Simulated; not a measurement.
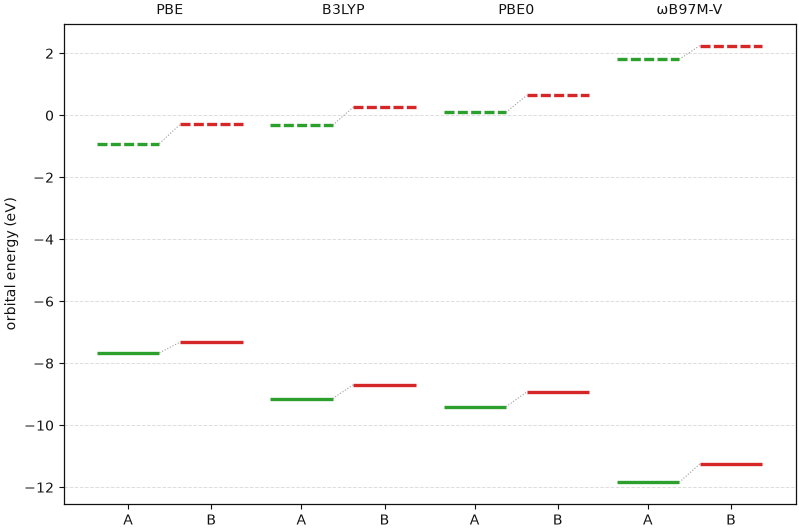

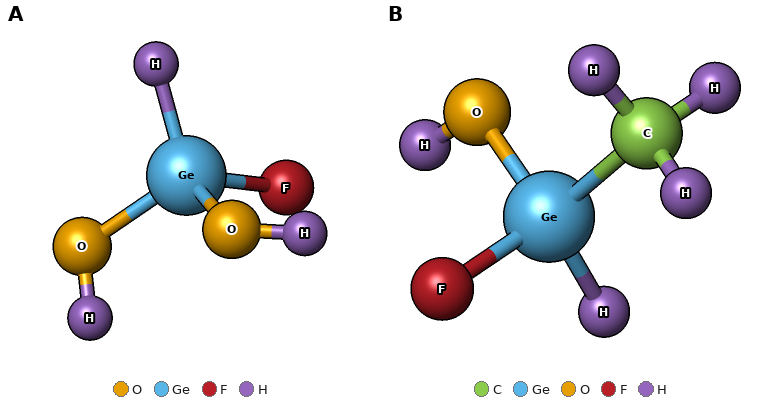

One change: A, GeH₃O₂F (SMILES [OH][GeH]([OH])[F]), becomes B, CH₅FGeO (SMILES [CH3][Ge@H]([OH])[F]). OH on Ge is replaced by CH₃. HOMO (solid) and LUMO (dashed) computed in def2-TZVPP at PBE0-D4/def2-TZVP geometries, both minima by their frequencies, gas phase. Empty levels above zero depend strongly on the basis.

> What does the change do to HOMO and LUMO?

PBE: the HOMO rises by 0.35 eV, the LUMO rises by 0.62 eV, and the separation goes from 6.75 to 7.02 eV. B3LYP: the HOMO rises by 0.45 eV, the LUMO rises by 0.58 eV, and the separation goes from 8.82 to 8.96 eV. PBE0: the HOMO rises by 0.48 eV, the LUMO rises by 0.55 eV, and the separation goes from 9.50 to 9.57 eV. ωB97M-V: the HOMO rises by 0.60 eV, the LUMO rises by 0.45 eV, and the separation goes from 13.65 to 13.49 eV.

> Do the functionals agree on the effect?

They agree on the direction for both levels; the HOMO shift lies between 0.35 and 0.60 eV and the LUMO shift between 0.45 and 0.62 eV, while the separations themselves differ by up to 6.9 eV between functionals.
